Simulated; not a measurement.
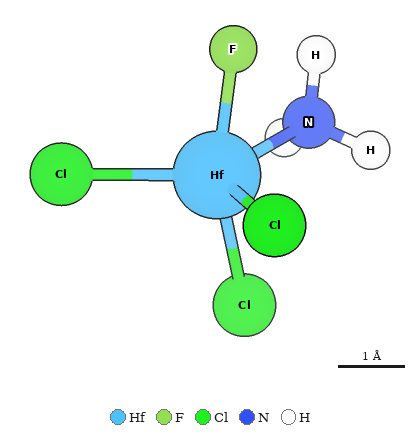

Figure 1. The structure as given in the input (ball-and-stick view, seen at a tilt). Sticks mark near contacts.

## Molecular dynamics, with input and output: HfNH3Cl3F (part 1 of 4)

HfNH3Cl3F, computed with RKS PBE/def2-SVP.

It belongs to a series of runs on one base structure; here: dynamics from the highest image of the converged band.

Input file
```yaml
crystal:
  periodic: [false, false, false]
  atoms:
    - { symbol: Hf, position_ang: [-0.26596, 0.359307, -0.051931] }
    - { symbol: F, position_ang: [0.064285, 1.011174, 1.751814] }
    - { symbol: Cl, position_ang: [1.766337, -0.802716, -0.334782] }
    - { symbol: Cl, position_ang: [-0.338429, 2.448842, -1.141891] }
    - { symbol: Cl, position_ang: [-1.641301, -0.91675, -1.589411] }
    - { symbol: "N", position_ang: [-2.055933, -0.431664, 1.309247] }
    - { symbol: H, position_ang: [-2.175071, -1.453951, 1.248971] }
    - { symbol: H, position_ang: [-2.963825, -0.037915, 1.018905] }
    - { symbol: H, position_ang: [-1.900404, -0.176326, 2.296476] }
basis:
  gaussian: { orbitals: def2-SVP }
hamiltonian:
  xc: pbe
md:
  timestep: 0.5
  n_steps: 200
  ensemble: nve
  temperature: 100.0
  initial_velocities: maxwell_boltzmann
  seed: 2232
```

Command:
```bash
dft run input.yaml --threads 4 --pin off --max-ram 5120MiB --backend cpu --events-out ev --progress --plain --runs-dir out
```

What the program printed
```
Engine: dft, aarch64-unknown-linux-gnu
Functional definition: PBE
  parameter kappa = 0.804
  parameter beta = 0.06672455060314922
  exchange = pbe_x(kappa = kappa, mu = beta*pi^2/3)
  correlation = pbe_c(beta = beta)
1393 factors; their error is unknown
mean field evaluation 1: about -43098.3770 eV, gradient 6.4e1 eV
mean field evaluation 2: about -43044.6341 eV, gradient 1.8e2 eV
mean field evaluation 4: about -43105.6628 eV, gradient 1.6e1 eV
mean field evaluation 8: about -43106.0984 eV, gradient 1.0e-1 eV
mean field evaluation 16: about -43105.9860 eV, gradient 1.6e-3 eV
mean field -43105.98596184 eV, -1584.1157658109 hartree, gradient 5.6e-5 eV, S^2 0.000000; 0 other end points of the search recorded, 0 dependent functions left out
the calculation of the forces begins
reference -43105.98604242 eV, -1584.1157687721 hartree; 41, 41 occupied and 88, 88 virtual orbitals, 1393 factors
md step     0: t =     0.00 fs  T =   100.0 K  F+E_penalty+E_count = -43105.98596184 eV  E_kin = 0.090482 eV  conserved = -43105.89547984 eV  (30 SCF iters)
these checks for a lower state are left out or cut short: starts, cluster_reference, orbital_swaps, neighbouring_geometries, increment
1393 factors; their error is unknown
mean field -43105.98446393 eV, -1584.1157107638 hartree, gradient 1.1e-5 eV, S^2 0.000000; 0 other end points of the search recorded, 0 dependent functions left out
the calculation of the forces begins
reference -43105.98454451 eV, -1584.1157137252 hartree; 41, 41 occupied and 88, 88 virtual orbitals, 1393 factors
md step     1: t =     0.50 fs  T =    98.4 K  F+E_penalty+E_count = -43105.98446393 eV  E_kin = 0.089013 eV  conserved = -43105.89545082 eV  (32 SCF iters)
[... from here on the SCF iterations and repeated set-up lines of each step are left out, up to the last step ...]
md step     2: t =     1.00 fs  T =    94.2 K  F+E_penalty+E_count = -43105.98060018 eV  E_kin = 0.085231 eV  conserved = -43105.89536944 eV  (31 SCF iters)
md step     3: t =     1.50 fs  T =    88.8 K  F+E_penalty+E_count = -43105.97564015 eV  E_kin = 0.080372 eV  conserved = -43105.89526841 eV  (30 SCF iters)
md step     4: t =     2.00 fs  T =    83.9 K  F+E_penalty+E_count = -43105.97114963 eV  E_kin = 0.075958 eV  conserved = -43105.89519167 eV  (31 SCF iters)
md step     5: t =     2.50 fs  T =    80.8 K  F+E_penalty+E_count = -43105.96831596 eV  E_kin = 0.073144 eV  conserved = -43105.89517245 eV  (32 SCF iters)
md step     6: t =     3.00 fs  T =    79.8 K  F+E_penalty+E_count = -43105.96744089 eV  E_kin = 0.072226 eV  conserved = -43105.89521535 eV  (32 SCF iters)
md step     7: t =     3.50 fs  T =    80.2 K  F+E_penalty+E_count = -43105.96786807 eV  E_kin = 0.072573 eV  conserved = -43105.89529478 eV  (31 SCF iters)
md step     8: t =     4.00 fs  T =    80.7 K  F+E_penalty+E_count = -43105.96837101 eV  E_kin = 0.073001 eV  conserved = -43105.89537023 eV  (32 SCF iters)
md step     9: t =     4.50 fs  T =    80.0 K  F+E_penalty+E_count = -43105.96777412 eV  E_kin = 0.072367 eV  conserved = -43105.89540728 eV  (31 SCF iters)
md step    10: t =     5.00 fs  T =    77.5 K  F+E_penalty+E_count = -43105.96548874 eV  E_kin = 0.070097 eV  conserved = -43105.89539179 eV  (31 SCF iters)
md step    11: t =     5.50 fs  T =    73.4 K  F+E_penalty+E_count = -43105.96174253 eV  E_kin = 0.066410 eV  conserved = -43105.89533236 eV  (31 SCF iters)
md step    12: t =     6.00 fs  T =    68.7 K  F+E_penalty+E_count = -43105.95745534 eV  E_kin = 0.062202 eV  conserved = -43105.89525342 eV  (32 SCF iters)
md step    13: t =     6.50 fs  T =    64.8 K  F+E_penalty+E_count = -43105.95385677 eV  E_kin = 0.058671 eV  conserved = -43105.89518580 eV  (32 SCF iters)
md step    14: t =     7.00 fs  T =    62.8 K  F+E_penalty+E_count = -43105.95200267 eV  E_kin = 0.056847 eV  conserved = -43105.89515576 eV  (31 SCF iters)
md step    15: t =     7.50 fs  T =    63.2 K  F+E_penalty+E_count = -43105.95236104 eV  E_kin = 0.057185 eV  conserved = -43105.89517641 eV  (31 SCF iters)
md step    16: t =     8.00 fs  T =    65.6 K  F+E_penalty+E_count = -43105.95460595 eV  E_kin = 0.059363 eV  conserved = -43105.89524263 eV  (32 SCF iters)
md step    17: t =     8.50 fs  T =    68.9 K  F+E_penalty+E_count = -43105.95769806 eV  E_kin = 0.062366 eV  conserved = -43105.89533243 eV  (31 SCF iters)
md step    18: t =     9.00 fs  T =    71.6 K  F+E_penalty+E_count = -43105.96023639 eV  E_kin = 0.064824 eV  conserved = -43105.89541280 eV  (31 SCF iters)
md step    19: t =     9.50 fs  T =    72.4 K  F+E_penalty+E_count = -43105.96097443 eV  E_kin = 0.065523 eV  conserved = -43105.89545190 eV  (50 SCF iters)
md step    20: t =    10.00 fs  T =    70.6 K  F+E_penalty+E_count = -43105.95931458 eV  E_kin = 0.063883 eV  conserved = -43105.89543202 eV  (31 SCF iters)
md step    21: t =    10.50 fs  T =    66.6 K  F+E_penalty+E_count = -43105.95557734 eV  E_kin = 0.060218 eV  conserved = -43105.89535929 eV  (32 SCF iters)
md step    22: t =    11.00 fs  T =    61.5 K  F+E_penalty+E_count = -43105.95089797 eV  E_kin = 0.055634 eV  conserved = -43105.89526427 eV  (32 SCF iters)
md step    23: t =    11.50 fs  T =    57.0 K  F+E_penalty+E_count = -43105.94674943 eV  E_kin = 0.051560 eV  conserved = -43105.89518973 eV  (31 SCF iters)
md step    24: t =    12.00 fs  T =    54.3 K  F+E_penalty+E_count = -43105.94428471 eV  E_kin = 0.049115 eV  conserved = -43105.89516935 eV  (31 SCF iters)
md step    25: t =    12.50 fs  T =    53.7 K  F+E_penalty+E_count = -43105.94382153 eV  E_kin = 0.048612 eV  conserved = -43105.89520956 eV  (31 SCF iters)
md step    26: t =    13.00 fs  T =    54.7 K  F+E_penalty+E_count = -43105.94474207 eV  E_kin = 0.049455 eV  conserved = -43105.89528683 eV  (32 SCF iters)
md step    27: t =    13.50 fs  T =    55.8 K  F+E_penalty+E_count = -43105.94585047 eV  E_kin = 0.050489 eV  conserved = -43105.89536171 eV  (31 SCF iters)
md step    28: t =    14.00 fs  T =    55.9 K  F+E_penalty+E_count = -43105.94597812 eV  E_kin = 0.050579 eV  conserved = -43105.89539937 eV  (31 SCF iters)
md step    29: t =    14.50 fs  T =    54.3 K  F+E_penalty+E_count = -43105.94452458 eV  E_kin = 0.049140 eV  conserved = -43105.89538455 eV  (31 SCF iters)
md step    30: t =    15.00 fs  T =    51.3 K  F+E_penalty+E_count = -43105.94170400 eV  E_kin = 0.046379 eV  conserved = -43105.89532456 eV  (31 SCF iters)
md step    31: t =    15.50 fs  T =    47.7 K  F+E_penalty+E_count = -43105.93843987 eV  E_kin = 0.043196 eV  conserved = -43105.89524337 eV  (32 SCF iters)
md step    32: t =    16.00 fs  T =    45.1 K  F+E_penalty+E_count = -43105.93599314 eV  E_kin = 0.040821 eV  conserved = -43105.89517174 eV  (31 SCF iters)
md step    33: t =    16.50 fs  T =    44.6 K  F+E_penalty+E_count = -43105.93547983 eV  E_kin = 0.040343 eV  conserved = -43105.89513654 eV  (31 SCF iters)
md step    34: t =    17.00 fs  T =    46.7 K  F+E_penalty+E_count = -43105.93744767 eV  E_kin = 0.042296 eV  conserved = -43105.89515206 eV  (31 SCF iters)
md step    35: t =    17.50 fs  T =    51.3 K  F+E_penalty+E_count = -43105.94165177 eV  E_kin = 0.046437 eV  conserved = -43105.89521509 eV  (32 SCF iters)
md step    36: t =    18.00 fs  T =    57.3 K  F+E_penalty+E_count = -43105.94710776 eV  E_kin = 0.051802 eV  conserved = -43105.89530535 eV  (31 SCF iters)
md step    37: t =    18.50 fs  T =    63.0 K  F+E_penalty+E_count = -43105.95241373 eV  E_kin = 0.057022 eV  conserved = -43105.89539160 eV  (31 SCF iters)
md step    38: t =    19.00 fs  T =    67.2 K  F+E_penalty+E_count = -43105.95624225 eV  E_kin = 0.060800 eV  conserved = -43105.89544203 eV  (31 SCF iters)
md step    39: t =    19.50 fs  T =    69.0 K  F+E_penalty+E_count = -43105.95783550 eV  E_kin = 0.062399 eV  conserved = -43105.89543648 eV  (31 SCF iters)
md step    40: t =    20.00 fs  T =    68.5 K  F+E_penalty+E_count = -43105.95731197 eV  E_kin = 0.061936 eV  conserved = -43105.89537645 eV  (31 SCF iters)
md step    41: t =    20.50 fs  T =    66.7 K  F+E_penalty+E_count = -43105.95563202 eV  E_kin = 0.060344 eV  conserved = -43105.89528776 eV  (31 SCF iters)
md step    42: t =    21.00 fs  T =    65.2 K  F+E_penalty+E_count = -43105.95418887 eV  E_kin = 0.058977 eV  conserved = -43105.89521150 eV  (32 SCF iters)
md step    43: t =    21.50 fs  T =    65.2 K  F+E_penalty+E_count = -43105.95417225 eV  E_kin = 0.058988 eV  conserved = -43105.89518444 eV  (32 SCF iters)
md step    44: t =    22.00 fs  T =    67.2 K  F+E_penalty+E_count = -43105.95600388 eV  E_kin = 0.060784 eV  conserved = -43105.89521943 eV  (32 SCF iters)
md step    45: t =    22.50 fs  T =    70.6 K  F+E_penalty+E_count = -43105.95914175 eV  E_kin = 0.063844 eV  conserved = -43105.89529814 eV  (31 SCF iters)
md step    46: t =    23.00 fs  T =    74.0 K  F+E_penalty+E_count = -43105.96235887 eV  E_kin = 0.066977 eV  conserved = -43105.89538194 eV  (31 SCF iters)
md step    47: t =    23.50 fs  T =    76.2 K  F+E_penalty+E_count = -43105.96433585 eV  E_kin = 0.068903 eV  conserved = -43105.89543249 eV  (31 SCF iters)
md step    48: t =    24.00 fs  T =    76.1 K  F+E_penalty+E_count = -43105.96425772 eV  E_kin = 0.068829 eV  conserved = -43105.89542886 eV  (31 SCF iters)
md step    49: t =    24.50 fs  T =    73.8 K  F+E_penalty+E_count = -43105.96214856 eV  E_kin = 0.066775 eV  conserved = -43105.89537371 eV  (31 SCF iters)
md step    50: t =    25.00 fs  T =    70.2 K  F+E_penalty+E_count = -43105.95884107 eV  E_kin = 0.063552 eV  conserved = -43105.89528887 eV  (31 SCF iters)
md step    51: t =    25.50 fs  T =    66.8 K  F+E_penalty+E_count = -43105.95564067 eV  E_kin = 0.060435 eV  conserved = -43105.89520599 eV  (51 SCF iters)
md step    52: t =    26.00 fs  T =    64.9 K  F+E_penalty+E_count = -43105.95383377 eV  E_kin = 0.058679 eV  conserved = -43105.89515467 eV  (31 SCF iters)
md step    53: t =    26.50 fs  T =    65.3 K  F+E_penalty+E_count = -43105.95422003 eV  E_kin = 0.059067 eV  conserved = -43105.89515329 eV  (31 SCF iters)
md step    54: t =    27.00 fs  T =    68.1 K  F+E_penalty+E_count = -43105.95682256 eV  E_kin = 0.061620 eV  conserved = -43105.89520250 eV  (31 SCF iters)
md step    55: t =    27.50 fs  T =    72.5 K  F+E_penalty+E_count = -43105.96087558 eV  E_kin = 0.065590 eV  conserved = -43105.89528535 eV  (31 SCF iters)
md step    56: t =    28.00 fs  T =    77.1 K  F+E_penalty+E_count = -43105.96509643 eV  E_kin = 0.069725 eV  conserved = -43105.89537144 eV  (31 SCF iters)
md step    57: t =    28.50 fs  T =    80.4 K  F+E_penalty+E_count = -43105.96816046 eV  E_kin = 0.072733 eV  conserved = -43105.89542787 eV  (31 SCF iters)
md step    58: t =    29.00 fs  T =    81.5 K  F+E_penalty+E_count = -43105.96921270 eV  E_kin = 0.073781 eV  conserved = -43105.89543200 eV  (31 SCF iters)
md step    59: t =    29.50 fs  T =    80.5 K  F+E_penalty+E_count = -43105.96821715 eV  E_kin = 0.072836 eV  conserved = -43105.89538138 eV  (31 SCF iters)
md step    60: t =    30.00 fs  T =    78.1 K  F+E_penalty+E_count = -43105.96597915 eV  E_kin = 0.070680 eV  conserved = -43105.89529900 eV  (31 SCF iters)
md step    61: t =    30.50 fs  T =    75.8 K  F+E_penalty+E_count = -43105.96378277 eV  E_kin = 0.068558 eV  conserved = -43105.89522487 eV  (31 SCF iters)
md step    62: t =    31.00 fs  T =    74.7 K  F+E_penalty+E_count = -43105.96277419 eV  E_kin = 0.067577 eV  conserved = -43105.89519671 eV  (31 SCF iters)
md step    63: t =    31.50 fs  T =    75.3 K  F+E_penalty+E_count = -43105.96338429 eV  E_kin = 0.068155 eV  conserved = -43105.89522947 eV  (31 SCF iters)
md step    64: t =    32.00 fs  T =    77.1 K  F+E_penalty+E_count = -43105.96510022 eV  E_kin = 0.069793 eV  conserved = -43105.89530695 eV  (31 SCF iters)
md step    65: t =    32.50 fs  T =    78.8 K  F+E_penalty+E_count = -43105.96671322 eV  E_kin = 0.071322 eV  conserved = -43105.89539126 eV  (31 SCF iters)
md step    66: t =    33.00 fs  T =    79.0 K  F+E_penalty+E_count = -43105.96690153 eV  E_kin = 0.071459 eV  conserved = -43105.89544298 eV  (31 SCF iters)
md step    67: t =    33.50 fs  T =    76.7 K  F+E_penalty+E_count = -43105.96484035 eV  E_kin = 0.069401 eV  conserved = -43105.89543974 eV  (31 SCF iters)
md step    68: t =    34.00 fs  T =    72.0 K  F+E_penalty+E_count = -43105.96055810 eV  E_kin = 0.065175 eV  conserved = -43105.89538310 eV  (32 SCF iters)
md step    69: t =    34.50 fs  T =    65.9 K  F+E_penalty+E_count = -43105.95492183 eV  E_kin = 0.059627 eV  conserved = -43105.89529505 eV  (31 SCF iters)
md step    70: t =    35.00 fs  T =    59.8 K  F+E_penalty+E_count = -43105.94930086 eV  E_kin = 0.054094 eV  conserved = -43105.89520723 eV  (31 SCF iters)
md step    71: t =    35.50 fs  T =    55.2 K  F+E_penalty+E_count = -43105.94506636 eV  E_kin = 0.049916 eV  conserved = -43105.89515034 eV  (31 SCF iters)
md step    72: t =    36.00 fs  T =    53.0 K  F+E_penalty+E_count = -43105.94310994 eV  E_kin = 0.047967 eV  conserved = -43105.89514309 eV  (32 SCF iters)
md step    73: t =    36.50 fs  T =    53.4 K  F+E_penalty+E_count = -43105.94354858 eV  E_kin = 0.048362 eV  conserved = -43105.89518624 eV  (31 SCF iters)
md step    74: t =    37.00 fs  T =    55.8 K  F+E_penalty+E_count = -43105.94571202 eV  E_kin = 0.050449 eV  conserved = -43105.89526257 eV  (31 SCF iters)
md step    75: t =    37.50 fs  T =    58.7 K  F+E_penalty+E_count = -43105.94841444 eV  E_kin = 0.053072 eV  conserved = -43105.89534270 eV  (31 SCF iters)
md step    76: t =    38.00 fs  T =    60.8 K  F+E_penalty+E_count = -43105.95041609 eV  E_kin = 0.055021 eV  conserved = -43105.89539528 eV  (32 SCF iters)
md step    77: t =    38.50 fs  T =    61.4 K  F+E_penalty+E_count = -43105.95091308 eV  E_kin = 0.055514 eV  conserved = -43105.89539860 eV  (32 SCF iters)
md step    78: t =    39.00 fs  T =    60.3 K  F+E_penalty+E_count = -43105.94987092 eV  E_kin = 0.054520 eV  conserved = -43105.89535064 eV  (31 SCF iters)
md step    79: t =    39.50 fs  T =    58.3 K  F+E_penalty+E_count = -43105.94804912 eV  E_kin = 0.052777 eV  conserved = -43105.89527236 eV  (31 SCF iters)
md step    80: t =    40.00 fs  T =    56.9 K  F+E_penalty+E_count = -43105.94666753 eV  E_kin = 0.051466 eV  conserved = -43105.89520136 eV  (31 SCF iters)
md step    81: t =    40.50 fs  T =    57.1 K  F+E_penalty+E_count = -43105.94682397 eV  E_kin = 0.051649 eV  conserved = -43105.89517458 eV  (31 SCF iters)
md step    82: t =    41.00 fs  T =    59.4 K  F+E_penalty+E_count = -43105.94892855 eV  E_kin = 0.053720 eV  conserved = -43105.89520862 eV  (31 SCF iters)
md step    83: t =    41.50 fs  T =    63.2 K  F+E_penalty+E_count = -43105.95245184 eV  E_kin = 0.057162 eV  conserved = -43105.89528996 eV  (31 SCF iters)
md step    84: t =    42.00 fs  T =    67.1 K  F+E_penalty+E_count = -43105.95613233 eV  E_kin = 0.060750 eV  conserved = -43105.89538215 eV  (50 SCF iters)
md step    85: t =    42.50 fs  T =    69.7 K  F+E_penalty+E_count = -43105.95853523 eV  E_kin = 0.063090 eV  conserved = -43105.89544497 eV  (31 SCF iters)
md step    86: t =    43.00 fs  T =    69.9 K  F+E_penalty+E_count = -43105.95867430 eV  E_kin = 0.063221 eV  conserved = -43105.89545319 eV  (31 SCF iters)
md step    87: t =    43.50 fs  T =    67.4 K  F+E_penalty+E_count = -43105.95640911 eV  E_kin = 0.061004 eV  conserved = -43105.89540537 eV  (31 SCF iters)
md step    88: t =    44.00 fs  T =    63.2 K  F+E_penalty+E_count = -43105.95247524 eV  E_kin = 0.057154 eV  conserved = -43105.89532156 eV  (31 SCF iters)
md step    89: t =    44.50 fs  T =    58.5 K  F+E_penalty+E_count = -43105.94817726 eV  E_kin = 0.052944 eV  conserved = -43105.89523339 eV  (32 SCF iters)
md step    90: t =    45.00 fs  T =    55.0 K  F+E_penalty+E_count = -43105.94489451 eV  E_kin = 0.049722 eV  conserved = -43105.89517211 eV  (32 SCF iters)
md step    91: t =    45.50 fs  T =    53.5 K  F+E_penalty+E_count = -43105.94359128 eV  E_kin = 0.048434 eV  conserved = -43105.89515723 eV  (31 SCF iters)
md step    92: t =    46.00 fs  T =    54.5 K  F+E_penalty+E_count = -43105.94450520 eV  E_kin = 0.049314 eV  conserved = -43105.89519101 eV  (31 SCF iters)
md step    93: t =    46.50 fs  T =    57.3 K  F+E_penalty+E_count = -43105.94711109 eV  E_kin = 0.051853 eV  conserved = -43105.89525801 eV  (30 SCF iters)
md step    94: t =    47.00 fs  T =    60.8 K  F+E_penalty+E_count = -43105.95036317 eV  E_kin = 0.055032 eV  conserved = -43105.89533098 eV  (32 SCF iters)
md step    95: t =    47.50 fs  T =    63.8 K  F+E_penalty+E_count = -43105.95312355 eV  E_kin = 0.057743 eV  conserved = -43105.89538044 eV  (31 SCF iters)
md step    96: t =    48.00 fs  T =    65.5 K  F+E_penalty+E_count = -43105.95462487 eV  E_kin = 0.059240 eV  conserved = -43105.89538535 eV  (31 SCF iters)
md step    97: t =    48.50 fs  T =    65.7 K  F+E_penalty+E_count = -43105.95479642 eV  E_kin = 0.059454 eV  conserved = -43105.89534225 eV  (31 SCF iters)
md step    98: t =    49.00 fs  T =    65.3 K  F+E_penalty+E_count = -43105.95431143 eV  E_kin = 0.059042 eV  conserved = -43105.89526927 eV  (31 SCF iters)
md step    99: t =    49.50 fs  T =    65.3 K  F+E_penalty+E_count = -43105.95429940 eV  E_kin = 0.059099 eV  conserved = -43105.89520087 eV  (31 SCF iters)
md step   100: t =    50.00 fs  T =    67.0 K  F+E_penalty+E_count = -43105.95581149 eV  E_kin = 0.060639 eV  conserved = -43105.89517265 eV  (31 SCF iters)
md step   101: t =    50.50 fs  T =    70.8 K  F+E_penalty+E_count = -43105.95927457 eV  E_kin = 0.064072 eV  conserved = -43105.89520273 eV  (31 SCF iters)
md step   102: t =    51.00 fs  T =    76.2 K  F+E_penalty+E_count = -43105.96421625 eV  E_kin = 0.068935 eV  conserved = -43105.89528102 eV  (30 SCF iters)
md step   103: t =    51.50 fs  T =    81.8 K  F+E_penalty+E_count = -43105.96941915 eV  E_kin = 0.074045 eV  conserved = -43105.89537450 eV  (30 SCF iters)
md step   104: t =    52.00 fs  T =    86.2 K  F+E_penalty+E_count = -43105.97342833 eV  E_kin = 0.077984 eV  conserved = -43105.89544437 eV  (30 SCF iters)
md step   105: t =    52.50 fs  T =    88.1 K  F+E_penalty+E_count = -43105.97515143 eV  E_kin = 0.079687 eV  conserved = -43105.89546398 eV  (30 SCF iters)
md step   106: t =    53.00 fs  T =    87.1 K  F+E_penalty+E_count = -43105.97427354 eV  E_kin = 0.078844 eV  conserved = -43105.89542921 eV  (30 SCF iters)
md step   107: t =    53.50 fs  T =    84.0 K  F+E_penalty+E_count = -43105.97133022 eV  E_kin = 0.075973 eV  conserved = -43105.89535677 eV  (30 SCF iters)
```

The PBE/def2-SVP dynamics run behind this (9 atoms in its input) took 6.4 min on 4 threads of Arm Neoverse V1, with a peak memory of 0.2 GiB. The host was shared, so the time is rough. The program was a development build.
